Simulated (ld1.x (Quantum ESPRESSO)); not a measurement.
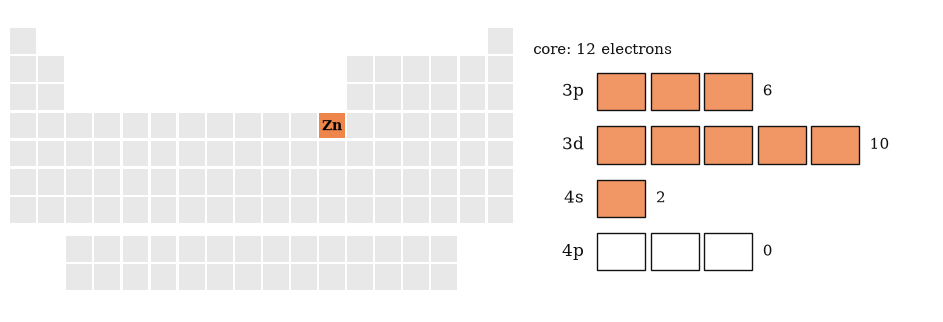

*Left, the place of zinc in the periodic table; right, the valence shells of the reference configuration: a box for each of the 2l + 1 orbitals, shaded by the share of the shell that is filled, with the electron count at the right.*

**Pseudopotential generation for Zn (part 1 of 2)**

Zinc (Zn, Z = 30), core [Ne] 3s2, reference valence 3p6 3d10 4s2 4p0, valence charge 18. Computed at this level: PAW potential, LDA (PZ), scalar-relativistic, made with ld1.x (Quantum ESPRESSO) 7.5.

### Input file
```
 &input
   title='Zn', zed=30., rel=1, dft='PZ', iswitch=3,
   config='[Ar] 3d10 4s2 4p0',
   nld=3, rlderiv=2.35, eminld=-8.0, emaxld=5.0, deld=0.04
 /
 &inputp
   pseudotype=3, lpaw=.true., tm=.true., lloc=-1, rcloc=0.90,
   nlcc=.true., rcore=1.10,
   which_augfun='BESSEL', rmatch_augfun=1.10,
   file_pseudopw='Zn.UPF', file_wfcaegen='ae.wfc', file_wfcncgen='nc.wfc', file_beta='beta', file_chi='chi', file_wfcusgen='us.wfc'
 /
6
4S  1  0   2.00   0.00  2.00  2.15  0.0
4S  1  0   0.00   0.30  2.00  2.15  0.0
3P  2  1   6.00   0.00  1.25  1.45  0.0
4P  3  1   0.00   0.00  1.25  1.45  0.0
3D  3  2  10.00   0.00  1.05  1.20  0.0
3D  3  2   0.00  -0.39  1.05  1.20  0.0
 &test
   configts(1)='3p6 3d10 4s2 4p0'
 /
```

### Input of the test run
```
 &input
   title='Zn', zed=30., rel=1, dft='PZ', iswitch=2,
   config='[Ar] 3d10 4s2 4p0'
 /
 &test
   file_pseudo='Zn.UPF', nconf=10,
   configts(1)='3p6 3d10 4s2 4p0',
   configts(2)='3p6 3d10 4s1 4p0',
   configts(3)='3p6 3d10 4s0 4p0',
   configts(4)='3p6 3d9 4s0 4p0',
   configts(5)='3p6 3d10 4s1.5 4p0',
   configts(6)='3p6 3d8 4s0 4p0',
   configts(7)='3p6 3d9 4s2 4p0',
   configts(8)='3p6 3d9 4s2 4p1',
   configts(9)='3p6 3d10 4s1 4p0', lsdts(9)=1,
   configts(10)='3p6 3d9 4s0 4p0', lsdts(10)=1
 /
```

Hardware: 1 CPU thread, shared host.

Run as:
```bash
ld1.x < Zn.in > Zn.out
```

### Log
```
     Program LD1 v.7.5
     --------------------------- All-electron run ----------------------------

     Zn
     scalar relativistic calculation

     atomic number is 30.00
     dft =PZ   lsd =0 sic =0 latt =0  beta=0.20 tr2=1.0E-14
     Exchange-correlation= PZ
                           (   1   1   0   0   0   0   0)
     mesh =1201 r(mesh) =  99.36527 a.u. xmin = -7.00 dx = 0.01250
     1 Ry =  13.60569312 eV, c = 137.03599908

     n l     nl                  e(Ry)          e(Ha)          e(eV)
     1 0     1S 1( 2.00)      -698.7683      -349.3841     -9507.2266
     2 0     2S 1( 2.00)       -84.9778       -42.4889     -1156.1821
     2 1     2P 1( 6.00)       -73.7532       -36.8766     -1003.4636
     3 0     3S 1( 2.00)        -9.4537        -4.7269      -128.6247
     3 1     3P 1( 6.00)        -6.1195        -3.0598       -83.2607
     3 2     3D 1(10.00)        -0.7660        -0.3830       -10.4220
     4 0     4S 1( 2.00)        -0.4576        -0.2288        -6.2257
     4 1     4P 1( 0.00)        -0.0907        -0.0454        -1.2341

     final scf error:  8.3E-15 reached in  33 iterations

     Etot =   -3586.632149 Ry,   -1793.316075 Ha,  -48798.616369 eV

     Ekin =    3642.289282 Ry,    1821.144641 Ha,   49555.870230 eV
     Encl =   -8648.418389 Ry,   -4324.209195 Ha, -117667.726605 eV
     Eh   =    1557.020800 Ry,     778.510400 Ha,   21184.347187 eV
     Exc  =    -137.523841 Ry,     -68.761921 Ha,   -1871.107181 eV

     normalization and overlap integrals

     s(1S/1S) =  1.000000  <r> =   0.0504  <r2> =    0.0034  r(max) =   0.0329
     s(2S/2S) =  1.000000  <r> =   0.2266  <r2> =    0.0606  r(max) =   0.1894
     s(2P/2P) =  1.000000  <r> =   0.1985  <r2> =    0.0483  r(max) =   0.1513
     s(3S/3S) =  1.000000  <r> =   0.6823  <r2> =    0.5385  r(max) =   0.5908
     s(3P/3P) =  1.000000  <r> =   0.7141  <r2> =    0.6034  r(max) =   0.5908
     s(3D/3D) =  1.000000  <r> =   0.9120  <r2> =    1.1334  r(max) =   0.5620
     s(4S/4S) =  1.000000  <r> =   2.6302  <r2> =    8.1216  r(max) =   2.0882
     s(4P/4P) =  1.000000  <r> =   4.1466  <r2> =   21.1001  r(max) =   3.0383

     ------------------------ End of All-electron run ------------------------

     --------------------- Generating PAW atomic setup --------------------

      Generating local potential from pseudized AE potential:
      Matching radius rcloc =   0.9000

      Local pseudo, rcloc= 0.904 Estimated cut-off energy=    30.45 Ry

      Computing core charge for nlcc:

       r > 1.10 : true rho core
       r < 1.10 : rho core = a sin(br)/r    a=   1.51  b=   2.46

      Integrated core pseudo-charge :   0.85
      Wfc-us  4S rcutus= 2.168  Estimated cut-off energy=     9.56 Ry
      Wfc-us  4S rcutus= 2.168  Estimated cut-off energy=    10.98 Ry
      Wfc-us  3P rcutus= 1.453  Estimated cut-off energy=    41.14 Ry
      Wfc-us  4P rcutus= 1.453  Estimated cut-off energy=    78.07 Ry
      Wfc-us  3D rcutus= 1.190  Estimated cut-off energy=    81.81 Ry
      Wfc-us  3D rcutus= 1.190  Estimated cut-off energy=    84.53 Ry

     Required augmentation: BESSEL   radius:    1.100000
     Suggested rho cutoff for augmentation:  81.48 Ry

     Estimated PAW energy = -446.617889 Ryd

     The PAW screened D coefficients
     1.61079     1.51098     0.00000     0.00000     0.00000     0.00000
     1.51098     1.42025     0.00000     0.00000     0.00000     0.00000
     0.00000     0.00000    -4.11871     0.95833     0.00000     0.00000
     0.00000     0.00000     0.95833     0.31327     0.00000     0.00000
     0.00000     0.00000     0.00000     0.00000    -1.87356    -1.05271
     0.00000     0.00000     0.00000     0.00000    -1.05271    -0.58942

     The PAW descreened D coefficients (US)
    -2.25431    -2.05639     0.00000     0.00000     0.00000     0.00000
    -2.05639    -1.87778     0.00000     0.00000     0.00000     0.00000
     0.00000     0.00000     8.72816    -1.61427     0.00000     0.00000
     0.00000     0.00000    -1.61427    -2.26975     0.00000     0.00000
     0.00000     0.00000     0.00000     0.00000     5.52263     3.31427
     0.00000     0.00000     0.00000     0.00000     3.31427     1.98833

     ------------------- End of pseudopotential generation -------------------

     --------------------------- All-electron run ----------------------------

     Zn
     scalar relativistic calculation

     atomic number is 30.00
     dft = SLA  PZ   NOGX NOGC   lsd =0 sic =0 latt =0  beta=0.20 tr2=1.0E-14
     Exchange-correlation=  SLA  PZ   NOGX NOGC
                           (   1   1   0   0   0   0   0)
     mesh =1201 r(mesh) =  99.36527 a.u. xmin = -7.00 dx = 0.01250
     1 Ry =  13.60569312 eV, c = 137.03599908

     n l     nl                  e(Ry)          e(Ha)          e(eV)
     1 0     1S 1( 2.00)      -698.7683      -349.3841     -9507.2266
     2 0     2S 1( 2.00)       -84.9778       -42.4889     -1156.1821
     2 1     2P 1( 6.00)       -73.7532       -36.8766     -1003.4636
     3 0     3S 1( 2.00)        -9.4537        -4.7269      -128.6247
     3 1     3P 1( 6.00)        -6.1195        -3.0598       -83.2607
     3 2     3D 1(10.00)        -0.7660        -0.3830       -10.4220
     4 0     4S 1( 2.00)        -0.4576        -0.2288        -6.2257
     4 1     4P 1( 0.00)        -0.0907        -0.0454        -1.2341

     final scf error:  8.3E-15 reached in  33 iterations

     Etot =   -3586.632149 Ry,   -1793.316075 Ha,  -48798.616369 eV

     Ekin =    3642.289282 Ry,    1821.144641 Ha,   49555.870230 eV
     Encl =   -8648.418389 Ry,   -4324.209195 Ha, -117667.726605 eV
     Eh   =    1557.020800 Ry,     778.510400 Ha,   21184.347187 eV
     Exc  =    -137.523841 Ry,     -68.761921 Ha,   -1871.107181 eV

     normalization and overlap integrals

     s(1S/1S) =  1.000000  <r> =   0.0504  <r2> =    0.0034  r(max) =   0.0329
     s(2S/2S) =  1.000000  <r> =   0.2266  <r2> =    0.0606  r(max) =   0.1894
     s(2P/2P) =  1.000000  <r> =   0.1985  <r2> =    0.0483  r(max) =   0.1513
     s(3S/3S) =  1.000000  <r> =   0.6823  <r2> =    0.5385  r(max) =   0.5908
     s(3P/3P) =  1.000000  <r> =   0.7141  <r2> =    0.6034  r(max) =   0.5908
     s(3D/3D) =  1.000000  <r> =   0.9120  <r2> =    1.1334  r(max) =   0.5620
     s(4S/4S) =  1.000000  <r> =   2.6302  <r2> =    8.1216  r(max) =   2.0882
     s(4P/4P) =  1.000000  <r> =   4.1466  <r2> =   21.1001  r(max) =   3.0383

     ------------------------ End of All-electron run ------------------------

     Computing logarithmic derivative in   2.35154
     Computing logarithmic derivative in   2.35154
     Computing the partial wave expansion
     R is outside the sphere for l=    0 j= 0.00
     R is outside the sphere for l=    0 j= 0.00
     R is outside the sphere for l=    1 j= 0.00
     R is outside the sphere for l=    1 j= 0.00
     R is outside the sphere for l=    2 j= 0.00
     R is outside the sphere for l=    2 j= 0.00

     ---------------------- Testing the pseudopotential ----------------------

     Zn
     scalar relativistic calculation

     atomic number is 30.00   valence charge is 18.00
     dft = SLA  PZ   NOGX NOGC   lsd =0 sic =0 latt =0  beta=0.20 tr2=1.0E-14
     mesh =1201 r(mesh) =  99.36527 xmin = -7.00 dx = 0.01250

     n l     nl             e AE (Ry)        e PS (Ry)    De AE-PS (Ry)
     2 1     3P   1( 6.00)       -6.11955       -6.11956        0.00001
     3 2     3D   1(10.00)       -0.76600       -0.76602        0.00001
     1 0     4S   1( 2.00)       -0.45758       -0.45758        0.00000
     3 1     4P   1( 0.00)       -0.09070       -0.09070       -0.00000

     eps = 1.4E-15  iter =  6

     Etot =   -3586.632149 Ry,   -1793.316075 Ha,  -48798.616369 eV
     Etotps =  -446.617870 Ry,    -223.308935 Ha,   -6076.545679 eV

     Ekin =     427.922062 Ry,     213.961031 Ha,    5822.176251 eV
     Encl =   -1053.246137 Ry,    -526.623068 Ha,  -14330.143718 eV
     Ehrt =     316.230009 Ry,     158.115005 Ha,    4302.528464 eV
     Ecxc =    -137.523804 Ry,     -68.761902 Ha,   -1871.106676 eV
     (Ecc =      -0.705073 Ry,      -0.352537 Ha,      -9.593007 eV)

     ---------------------- End of pseudopotential test ----------------------
```

### Output of the test run (extracts)
```
     ---------------------- Testing the pseudopotential ----------------------

     Zn
     scalar relativistic calculation

     atomic number is 30.00   valence charge is 18.00
     dft =SLA  PZ   NOGX NOGC   lsd =0 sic =0 latt =0  beta=0.20 tr2=1.0E-14
     mesh =1201 r(mesh) =  99.36527 xmin = -7.00 dx = 0.01250

     n l     nl             e AE (Ry)        e PS (Ry)    De AE-PS (Ry)
     2 1     3P   1( 6.00)       -6.11955       -6.11956        0.00001
     3 2     3D   1(10.00)       -0.76600       -0.76602        0.00001
     1 0     4S   1( 2.00)       -0.45758       -0.45758        0.00000
     3 1     4P   1( 0.00)       -0.09070       -0.09070       -0.00000

     eps = 1.4E-15  iter =  6

     Etot =   -3586.632149 Ry,   -1793.316075 Ha,  -48798.616369 eV
     Etotps =  -446.617870 Ry,    -223.308935 Ha,   -6076.545679 eV

     Ekin =     427.922062 Ry,     213.961031 Ha,    5822.176251 eV
     Encl =   -1053.246137 Ry,    -526.623068 Ha,  -14330.143718 eV
     Ehrt =     316.230009 Ry,     158.115005 Ha,    4302.528464 eV
     Ecxc =    -137.523804 Ry,     -68.761902 Ha,   -1871.106676 eV
     (Ecc =      -0.705073 Ry,      -0.352537 Ha,      -9.593007 eV)

     ---------------------- End of pseudopotential test ----------------------

     ---------------------- Testing the pseudopotential ----------------------

     Zn
     scalar relativistic calculation

     atomic number is 30.00   valence charge is 18.00
     dft =SLA  PZ   NOGX NOGC   lsd =0 sic =0 latt =0  beta=0.20 tr2=1.0E-14
     mesh =1201 r(mesh) =  99.36527 xmin = -7.00 dx = 0.01250

     n l     nl             e AE (Ry)        e PS (Ry)    De AE-PS (Ry)
     2 1     3P   1( 6.00)       -6.83712       -6.83963        0.00251
     3 2     3D   1(10.00)       -1.47867       -1.48096        0.00229
     1 0     4S   1( 1.00)       -1.05453       -1.05421       -0.00032
     3 1     4P   1( 0.00)       -0.58792       -0.58774       -0.00018

     eps = 3.0E-15  iter = 17

     Etot =   -3585.883189 Ry,   -1792.941594 Ha,  -48788.426244 eV
     Etotps =  -445.868957 Ry,    -222.934479 Ha,   -6066.356202 eV
     dEtot_ae =       0.748960 Ry
     dEtot_ps =       0.748913 Ry,   Delta E=       0.000048 Ry

     Ekin =     426.484336 Ry,     213.242168 Ha,    5802.614995 eV
     Encl =   -1039.033739 Ry,    -519.516869 Ha,  -14136.774192 eV
     Ehrt =     303.737922 Ry,     151.868961 Ha,    4132.564954 eV
     Ecxc =    -137.057476 Ry,     -68.528738 Ha,   -1864.761959 eV
     (Ecc =      -0.705073 Ry,      -0.352537 Ha,      -9.593007 eV)

     ---------------------- End of pseudopotential test ----------------------

     ---------------------- Testing the pseudopotential ----------------------

     Zn
     scalar relativistic calculation

     atomic number is 30.00   valence charge is 18.00
     dft =SLA  PZ   NOGX NOGC   lsd =0 sic =0 latt =0  beta=0.20 tr2=1.0E-14
     mesh =1201 r(mesh) =  99.36527 xmin = -7.00 dx = 0.01250

     n l     nl             e AE (Ry)        e PS (Ry)    De AE-PS (Ry)
     2 1     3P   1( 6.00)       -7.66275       -7.67096        0.00821  !
     3 2     3D   1(10.00)       -2.29479       -2.30250        0.00771  !
     1 0     4S   1( 0.00)       -1.70832       -1.70712       -0.00121
     3 1     4P   1( 0.00)       -1.15374       -1.15282       -0.00093

     eps = 5.1E-16  iter = 13

     Etot =   -3584.503714 Ry,   -1792.251857 Ha,  -48769.657528 eV
     Etotps =  -444.489982 Ry,    -222.244991 Ha,   -6047.594289 eV
     dEtot_ae =       2.128436 Ry
     dEtot_ps =       2.127888 Ry,   Delta E=       0.000548 Ry

     Ekin =     423.807786 Ry,     211.903893 Ha,    5766.198677 eV
     Encl =   -1021.817921 Ry,    -510.908960 Ha,  -13902.541054 eV
     Ehrt =     290.069997 Ry,     145.034999 Ha,    3946.603368 eV
     Ecxc =    -136.549844 Ry,     -68.274922 Ha,   -1857.855280 eV
     (Ecc =      -0.705073 Ry,      -0.352537 Ha,      -9.593007 eV)

     ---------------------- End of pseudopotential test ----------------------

     ---------------------- Testing the pseudopotential ----------------------

     Zn
     scalar relativistic calculation

     atomic number is 30.00   valence charge is 18.00
     dft =SLA  PZ   NOGX NOGC   lsd =0 sic =0 latt =0  beta=0.20 tr2=1.0E-14
     mesh =1201 r(mesh) =  99.36527 xmin = -7.00 dx = 0.01250

     n l     nl             e AE (Ry)        e PS (Ry)    De AE-PS (Ry)
     2 1     3P   1( 6.00)       -9.18612       -9.22097        0.03485  !
     3 2     3D   1( 9.00)       -3.75316       -3.78925        0.03608  !
     1 0     4S   1( 0.00)       -2.62200       -2.63573        0.01373  !
     3 1     4P   1( 0.00)       -1.95557       -1.98063        0.02506  !

     eps = 7.4E-15  iter = 12

     Etot =   -3581.498312 Ry,   -1790.749156 Ha,  -48728.766951 eV
     Etotps =  -441.464776 Ry,    -220.732388 Ha,   -6006.434273 eV
     dEtot_ae =       5.133838 Ry
     dEtot_ps =       5.153093 Ry,   Delta E=      -0.019256 Ry

     Ekin =     416.578469 Ry,     208.289234 Ha,    5667.838810 eV
     Encl =    -989.292375 Ry,    -494.646188 Ha,  -13460.008469 eV
     Ehrt =     266.258476 Ry,     133.129238 Ha,    3622.631110 eV
     Ecxc =    -135.009346 Ry,     -67.504673 Ha,   -1836.895724 eV
     (Ecc =      -0.705073 Ry,      -0.352537 Ha,      -9.593007 eV)

     ---------------------- End of pseudopotential test ----------------------

     ---------------------- Testing the pseudopotential ----------------------

     Zn
     scalar relativistic calculation

     atomic number is 30.00   valence charge is 18.00
     dft =SLA  PZ   NOGX NOGC   lsd =0 sic =0 latt =0  beta=0.20 tr2=1.0E-14
     mesh =1201 r(mesh) =  99.36527 xmin = -7.00 dx = 0.01250

     n l     nl             e AE (Ry)        e PS (Ry)    De AE-PS (Ry)
     2 1     3P   1( 6.00)       -6.46253       -6.46349        0.00096
     3 2     3D   1(10.00)       -1.10705       -1.10792        0.00087
     1 0     4S   1( 1.50)       -0.74555       -0.74542       -0.00013
     3 1     4P   1( 0.00)       -0.32517       -0.32510       -0.00006

     eps = 8.2E-15  iter = 17

     Etot =   -3586.332408 Ry,   -1793.166204 Ha,  -48794.538186 eV
     Etotps =  -446.318108 Ry,    -223.159054 Ha,   -6072.467218 eV
     dEtot_ae =       0.299741 Ry
     dEtot_ps =       0.299761 Ry,   Delta E=      -0.000020 Ry

     Ekin =     427.352381 Ry,     213.676190 Ha,    5814.425348 eV
     Encl =   -1046.550109 Ry,    -523.275055 Ha,  -14239.039623 eV
     Ehrt =     310.179549 Ry,     155.089775 Ha,    4220.207761 eV
     Ecxc =    -137.299929 Ry,     -68.649965 Ha,   -1868.060704 eV
     (Ecc =      -0.705073 Ry,      -0.352537 Ha,      -9.593007 eV)

     ---------------------- End of pseudopotential test ----------------------

     ---------------------- Testing the pseudopotential ----------------------

     Zn
     scalar relativistic calculation

     atomic number is 30.00   valence charge is 18.00
     dft =SLA  PZ   NOGX NOGC   lsd =0 sic =0 latt =0  beta=0.20 tr2=1.0E-14
     mesh =1201 r(mesh) =  99.36527 xmin = -7.00 dx = 0.01250

     n l     nl             e AE (Ry)        e PS (Ry)    De AE-PS (Ry)
     2 1     3P   1( 6.00)      -10.90654      -10.99431        0.08777  !
     3 2     3D   1( 8.00)       -5.41473       -5.51608        0.10135  !
     1 0     4S   1( 0.00)       -3.64176       -3.68939        0.04763  !
     3 1     4P   1( 0.00)       -2.87536       -3.00699        0.13162  !

     eps = 5.0E-15  iter =  9

     Etot =   -3576.930517 Ry,   -1788.465259 Ha,  -48666.618937 eV
     Etotps =  -436.831565 Ry,    -218.415782 Ha,   -5943.396219 eV
     dEtot_ae =       9.701632 Ry
     dEtot_ps =       9.786305 Ry,   Delta E=      -0.084673 Ry

     Ekin =     405.070303 Ry,     202.535152 Ha,    5511.262242 eV
     Encl =    -949.291571 Ry,    -474.645785 Ha,  -12915.769798 eV
     Ehrt =     240.480832 Ry,     120.240416 Ha,    3271.908407 eV
     Ecxc =    -133.091130 Ry,     -66.545565 Ha,   -1810.797071 eV
     (Ecc =      -0.705073 Ry,      -0.352537 Ha,      -9.593007 eV)

     ---------------------- End of pseudopotential test ----------------------

     ---------------------- Testing the pseudopotential ----------------------

     Zn
     scalar relativistic calculation

     atomic number is 30.00   valence charge is 18.00
     dft =SLA  PZ   NOGX NOGC   lsd =0 sic =0 latt =0  beta=0.20 tr2=1.0E-14
     mesh =1201 r(mesh) =  99.36527 xmin = -7.00 dx = 0.01250

     n l     nl             e AE (Ry)        e PS (Ry)    De AE-PS (Ry)
     2 1     3P   1( 6.00)       -7.36821       -7.37457        0.00637  !
     3 2     3D   1( 9.00)       -1.95762       -1.96376        0.00615  !
     1 0     4S   1( 2.00)       -1.19109       -1.19520        0.00411
     3 1     4P   1( 0.00)       -0.67669       -0.68578        0.00910  !

     eps = 2.3E-15  iter = 15

     Etot =   -3585.294081 Ry,   -1792.647041 Ha,  -48780.411025 eV
     Etotps =  -445.277718 Ry,    -222.638859 Ha,   -6058.311990 eV
     dEtot_ae =       1.338068 Ry
     dEtot_ps =       1.340151 Ry,   Delta E=      -0.002083 Ry

     Ekin =     424.211472 Ry,     212.105736 Ha,    5771.691112 eV
     Encl =   -1028.730497 Ry,    -514.365248 Ha,  -13996.591442 eV
     Ehrt =     295.532316 Ry,     147.766158 Ha,    4020.922001 eV
     Ecxc =    -136.291010 Ry,     -68.145505 Ha,   -1854.333662 eV
     (Ecc =      -0.705073 Ry,      -0.352537 Ha,      -9.593007 eV)

     ---------------------- End of pseudopotential test ----------------------
```

(Continued in part 2.) Outcome of the run: generated, but the overlap operator is not positive, so unusable.

Cost: the calculation behind this took 2.4 s of wall time on one thread (processor not recorded).
